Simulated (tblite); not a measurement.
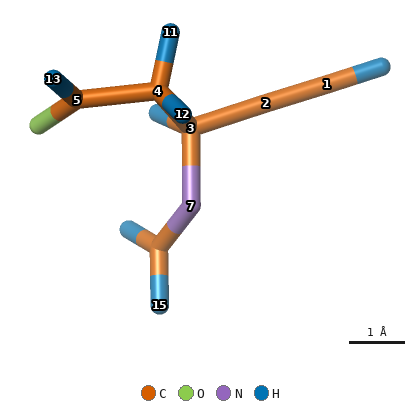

Figure 1. The structure as given in the input (stick view, seen at a tilt; atoms are numbered from 1 in the order of the input).

Nudged elastic band of C6H7NO

C6H7NO, computed with GFN2-xTB climbing-image nudged elastic band, gas phase (tblite 0.8.0).

The run did not end well.

**Input file**
```
{"job": {"xc": "GFN2-xTB", "basis": "xTB", "kind": "neb"}, "charge": 0, "multiplicity": 1}
C      2.631846    -1.405838    -0.049054
C      1.619285    -0.803475     0.158607
C      0.397928    -0.051189     0.400137
C     -0.822923    -0.980836     0.303404
C     -2.064834    -0.348956     0.859549
O     -2.121080     0.694568     1.444600
N      0.266687     0.958482    -0.625070
C      0.254712     2.166779    -0.309543
H      3.517699    -1.940836    -0.220710
H      0.441305     0.387937     1.414994
H     -0.640808    -1.909611     0.851561
H     -0.997007    -1.242066    -0.742890
H     -2.974748    -0.959299     0.688544
H      0.342267     2.543635     0.714979
H      0.145258     2.898694    -1.096408
```

The first line tells a small driver script what to run in tblite; the rest is the geometry in Å.

Launched with:
```bash
OMP_NUM_THREADS=1 python <driver script> task.json out
```

**The program's output**
```
image   E - E0 / eV
  0       0.0000
  1       0.1188
  2      11.0044
  3       0.9265
  4       0.1088
  5       0.0593
  6       0.0332
```

**What the run reported**

| quantity | value |
| --- | --- |
| outcome | not converged |
| forward barrier | 11.004 eV |
| hardware | 1 CPU thread, shared host |
| wall time | 4.3 s |
| peak memory | 0.2 GiB |

The run did not converge. At least one of its steps failed, so the values that rest on that step are not results.

Hardware: one thread of Arm Neoverse V2. The machine was shared with other jobs.
